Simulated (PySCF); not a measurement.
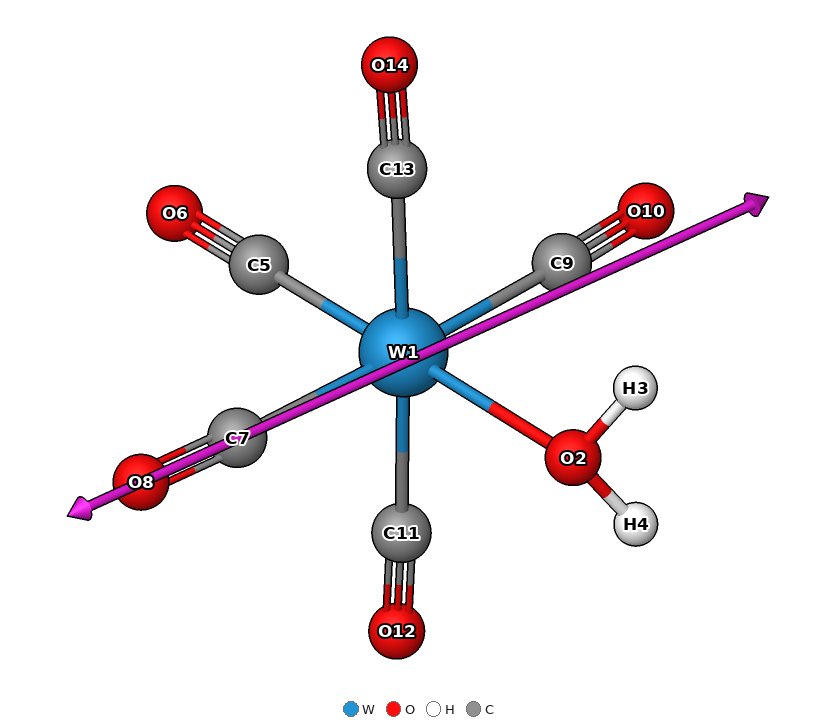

The double arrow shows the direction of the transition dipole to excited singlet state 1 (its length means nothing). Charge 0, singlet. The computed structure is the end point of a PBE0-D3(BJ)/def2-SVP optimisation. No frequency run is at hand to confirm it as a minimum. Method: TDDFT CAM-B3LYP/def2-SVPD, vertical, gas phase, core orbitals frozen in the response, core potentials on W (PySCF 2.14.0).

How is the transition polarised?

Answer. Nearly parallel to the C7–O8 bond.

Give its energy, strength and character.

Answer. 2.68 eV (462 nm), oscillator strength 0.019, mainly HOMO → LUMO (weight 0.90); transition dipole 1.35 D.

Run time: the TDDFT CAM-B3LYP/def2-SVPD run behind this (14 atoms in its input) needed 18 min of wall time on one thread of AMD EPYC, with a peak memory of 1.8 GiB. The host was shared, so the time is rough.
